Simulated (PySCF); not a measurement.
# What a change does: excited-state calculation on CH5ClSi

System: CH5ClSi.
Method of the first run: TDDFT LC-wPBE/def2-SVPD, vertical, gas phase, core orbitals frozen in the response (PySCF 2.14.0).

The geometry comes from this level: PBE0-D3(BJ)/def2-SVP. Text and figures count atoms from 1; the logs count them from 0 in places.

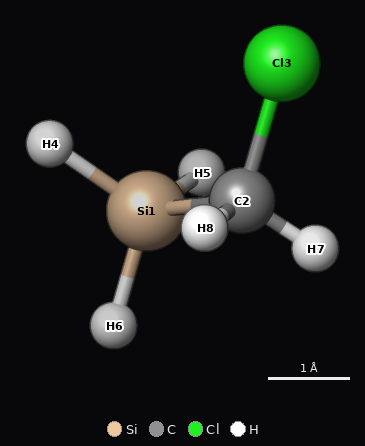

Fig. 1: The structure as given in the input (ball-and-stick view, seen at a tilt; atoms are numbered from 1 in the order of the input). Bond lengths as drawn: C–Cl 1.79 Å, C–H 1.10 Å, C–Si 1.89 Å and H–Si 1.49 to 1.50 Å.

## Input file, the first run
```
{"job": {"kind": "uv", "xc": "LC-wPBE", "basis": "def2-SVPD", "ip": true}, "charge": 0, "multiplicity": 1}
Si    -0.026184     0.736456     0.379981
C      1.860404     0.579860     0.382917
Cl     2.585997     2.067936     1.067586
H     -0.508362     0.924846     1.778183
H     -0.423998     1.902975    -0.458979
H     -0.620189    -0.513890    -0.188044
H      2.259223     0.446384    -0.633260
H      2.196336    -0.271051     0.993283
```

The first line tells a small driver script what to run in PySCF; the rest is the geometry in Å.

Command:
```bash
OMP_NUM_THREADS=1 python <driver script> task.json out
```

Hardware: 1 CPU thread, shared host.

## Output (the first run)
```
coarse grid: 7440 points
cycle   1  E = -790.1482140553  dE = -5.044e-02  |g| = 2.833e-01  |ddm| = 2.783e+00
cycle   2  E = -790.1661556379  dE = -1.794e-02  |g| = 2.164e-01  |ddm| = 6.939e-01
cycle   3  E = -790.1779663108  dE = -1.181e-02  |g| = 2.781e-02  |ddm| = 3.006e-01
cycle   4  E = -790.1783197115  dE = -3.534e-04  |g| = 9.346e-03  |ddm| = 9.984e-02
cycle   5  E = -790.1783523211  dE = -3.261e-05  |g| = 1.633e-03  |ddm| = 3.170e-02
cycle   6  E = -790.1783540351  dE = -1.714e-06  |g| = 5.053e-04  |ddm| = 7.159e-03
final grid: 61744 points
cycle   7  E = -790.3002186160  dE = -1.228e-05  |g| = 2.407e-03  |ddm| = 2.265e-02
cycle   8  E = -790.3002194057  dE = -7.898e-07  |g| = 1.835e-03  |ddm| = 5.868e-03
cycle   9  E = -790.3002201741  dE = -7.684e-07  |g| = 1.885e-04  |ddm| = 2.245e-03
cycle  10  E = -790.3002201805  dE = -6.389e-09  |g| = 6.055e-05  |ddm| = 5.400e-04
cycle  11  E = -790.3002201828  dE = -2.307e-09  |g| = 1.233e-05  |ddm| = 1.962e-04
cycle  12  E = -790.3002201829  dE = -1.166e-10  |g| = 3.441e-06  |ddm| = 4.338e-05
converged SCF energy = -790.3002201829

Static polarisability (au): isotropic 54.310, principal 47.905 50.983 64.041

Singlet excitations
state   eV       nm        f      main configurations
  1   7.0620    175.6   0.01694   H->L 0.40, H->L+1 0.26, H->L+2 0.16
  2   7.4434    166.6   0.00171   H-1->L 0.35, H-1->L+1 0.29, H-1->L+2 0.16
  3   8.2728    149.9   0.00484   H->L+2 0.47, H->L 0.38
  4   8.7769    141.3   0.01843   H-1->L+2 0.44, H-1->L 0.35
  5   9.1146    136.0   0.00293   H-3->L 0.47, H->L+4 0.10, H-3->L+4 0.08
  6   9.1501    135.5   0.00623   H-2->L 0.46, H-2->L+2 0.13, H-2->L+4 0.11
  7   9.1897    134.9   0.01583   H->L+5 0.28, H->L+1 0.20, H->L+2 0.13
  8   9.3701    132.3   0.00029   H->L+3 0.60, H-3->L+3 0.10
  9   9.6362    128.7   0.03534   H->L+4 0.21, H->L+5 0.19, H-4->L 0.10
 10   9.6373    128.7   0.03786   H->L+6 0.17, H->L+3 0.14, H-2->L+2 0.11

Triplet excitations (Tamm-Dancoff, eV): 6.2580 6.6489 7.9033 8.3891
Vertical ionisation energy (delta-SCF) = 10.8604 eV
```

The second run used a changed input.

## The two runs side by side

| quantity | the first run | the second run |
| --- | --- | --- |
| outcome | converged | converged |
| total energy (hartree) | −790.300220 | −790.524840 |
| HOMO (eV) | −11.01 | −10.11 |
| LUMO (eV) | 1.98 | 1.66 |
| dipole moment (D) | 1.79 | 1.78 |
| lowest excitation (eV) | 7.06 | 6.85 |
| SCF iterations | 12 | 12 |
| strongest computed line (eV) | 9.64 | 9.20 |
| basis functions | 111 | 111 |
| wall time (shared host) | 24 s | 20 s |

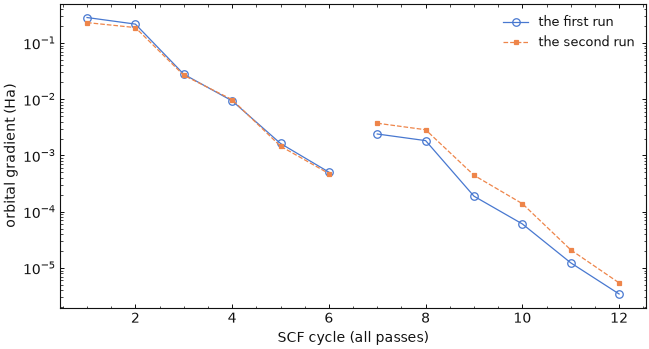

Fig. 2: Convergence of the two runs: orbital gradient against the SCF cycle. A break in a curve parts two SCF passes (coarse and final grid). The first run takes 12 cycles in all, and the second run takes 12.

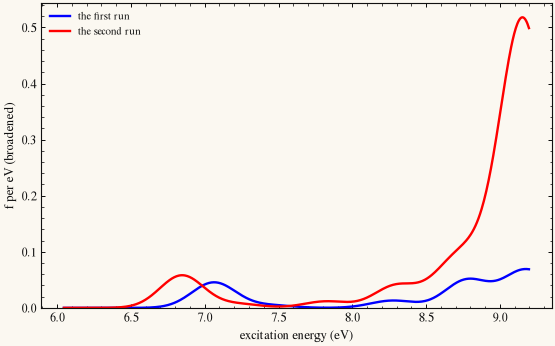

Fig. 3: Absorption of the two runs from their computed states, each broadened by a Gaussian of 0.35 eV full width; the range ends where the shorter list of states ends.

What was changed in the input?

The change (lines with − go, lines with + come):
```diff
-"xc": "LC-wPBE"
+"xc": "wB97X-D"
```

The total energies belong to different methods, so their difference says nothing on which is more stable or more accurate. The HOMO goes from −11.01 to −10.11 eV. The LUMO goes from 1.98 to 1.66 eV. The lowest excitation goes from 7.06 to 6.85 eV. The strongest computed line goes from 9.64 to 9.20 eV (the strongest in each run, whichever transition that is). The functional changes from LC-wPBE to wB97X-D. The number of SCF iterations is the same.

## Output (the second run)
```
coarse grid: 7440 points
cycle   1  E = -790.4089649164  dE = -6.387e-02  |g| = 2.301e-01  |ddm| = 2.792e+00
cycle   2  E = -790.4190579591  dE = -1.009e-02  |g| = 1.877e-01  |ddm| = 6.432e-01
cycle   3  E = -790.4282588683  dE = -9.201e-03  |g| = 2.660e-02  |ddm| = 2.687e-01
cycle   4  E = -790.4284986226  dE = -2.398e-04  |g| = 9.812e-03  |ddm| = 7.558e-02
cycle   5  E = -790.4285283475  dE = -2.972e-05  |g| = 1.461e-03  |ddm| = 2.761e-02
cycle   6  E = -790.4285294449  dE = -1.097e-06  |g| = 4.766e-04  |ddm| = 6.309e-03
final grid: 61744 points
cycle   7  E = -790.5248366039  dE = -4.048e-05  |g| = 3.740e-03  |ddm| = 6.970e-02
cycle   8  E = -790.5248380592  dE = -1.455e-06  |g| = 2.865e-03  |ddm| = 1.224e-02
cycle   9  E = -790.5248401002  dE = -2.041e-06  |g| = 4.440e-04  |ddm| = 3.548e-03
cycle  10  E = -790.5248401588  dE = -5.858e-08  |g| = 1.389e-04  |ddm| = 1.001e-03
cycle  11  E = -790.5248401650  dE = -6.215e-09  |g| = 2.097e-05  |ddm| = 2.912e-04
cycle  12  E = -790.5248401653  dE = -2.601e-10  |g| = 5.424e-06  |ddm| = 6.655e-05
converged SCF energy = -790.5248401653

Static polarisability (au): isotropic 55.464, principal 48.756 52.016 65.620

Singlet excitations
state   eV       nm        f      main configurations
  1   6.8454    181.1   0.02161   H->L 0.74, H->L+1 0.13
  2   7.2315    171.5   0.00250   H-1->L 0.70, H-1->L+1 0.17
  3   7.8222    158.5   0.00434   H->L+1 0.44, H->L+2 0.32, H->L 0.18
  4   8.2968    149.4   0.01464   H-1->L+1 0.43, H-1->L+2 0.30, H-1->L 0.20
  5   8.6482    143.4   0.01671   H->L+2 0.38, H->L+4 0.31, H->L+1 0.21
  6   8.7685    141.4   0.00710   H->L+3 0.43, H-2->L 0.39
  7   8.8025    140.9   0.01317   H-3->L 0.77
  8   8.8882    139.5   0.00461   H->L+3 0.47, H-2->L 0.39
  9   9.0996    136.3   0.08509   H->L+4 0.38, H->L+5 0.25, H->L+1 0.14
 10   9.1971    134.8   0.11620   H->L+5 0.52, H->L+4 0.14, H-4->L 0.12

Triplet excitations (Tamm-Dancoff, eV): 6.1693 6.5708 7.6052 8.2034
Vertical ionisation energy (delta-SCF) = 10.6772 eV
```

Hardware used for the timed runs behind this: one thread of Arm Neoverse V2. The machines were shared with other jobs.
